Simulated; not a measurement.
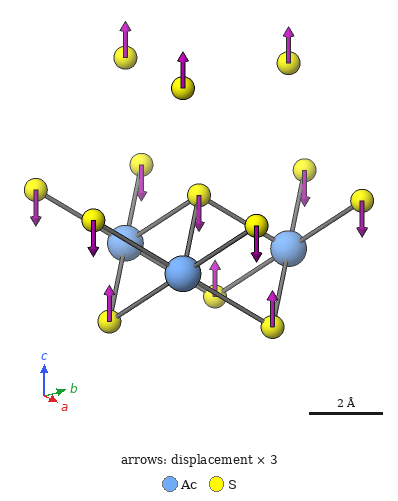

A relaxation of solid AcS$_{2}$ (built on the CdCl2 type) (coarse preliminary run). The starting structure is drawn; purple arrows show the displacements (the part carried along by the change of the cell is left out), 3 times their true length.

A ball-and-stick model of the atoms within 5.0 Å of the atom that moves most (axes of the conventional cell (3 times the calculation's cell)), seen slightly off an axis. Lengths and directions refer to the drawn axes.

These are results of DFT PBEsol, scalar-relativistic, plane waves, PAW, not measurements.

Input
```yaml
crystal:
  lattice:
    - [2.2708810455, 1.3110937829, 6.8657286675]
    - [-2.2708810455, 1.3110937829, 6.8657286675]
    - [0.0, -2.6221875658, 6.8657286675]
  atoms:
    - { symbol: Ac, position: [0.0, 0.0, 0.0] }
    - { symbol: S, position: [0.252, 0.252, 0.252] }
    - { symbol: S, position: [0.748, 0.748, 0.748] }
basis:
  ecutwfc: 600
  ecutrho_ratio: 5
kpoints:
  mp_grid: { grid: [6, 6, 6] }
hamiltonian:
  xc: pbesol
scf:
  occupations: { method: gaussian, width: 0.05 }
output:
  forces: true
  stress: true
  eigenvalues: true
relax:
  f_tol: 0.04
  max_steps: 40
  cell: { stress_tol: 0.4, fix: [volume] }
```

Q: Which element moves most?

A: Sulfur: up to 0.35 Å, against 0.00 Å for actinium.

Q: Describe the change and its energy.

A: The largest moves relative to the cell, 0.35 Å, are those of S2 and S3. S3 goes along −c. Ac stays in place. The drawn cell changes at constant volume: a = b 4.542 → 4.565 Å (+0.5 %), c 20.597 → 20.389 Å (−1.0 %). Among the contacts that change: Ac1–S2 3.112 → 2.944 Å. Among the angles between lasting bonds that change: Ac1–S3–Ac1 93.7° → 101.7°, S2–Ac1–S3 86.3° → 78.3°, S2–Ac1–S2 93.7° → 101.7°. The space group stays R-3m (No. 166). Over 3 accepted moves (4 points after the start) the energy falls by 150 meV per atom. The largest force component goes from 1.2 to 0.0084 eV/Å. Pressure: −5.27 GPa at the start and −0.44 GPa at the end. The SCF was repeated once at an unchanged geometry on a basis and grid sized afresh for the cell, which shifted the energy by less than 0.05 meV per atom at most. The run took about 60 core-seconds on a shared host.
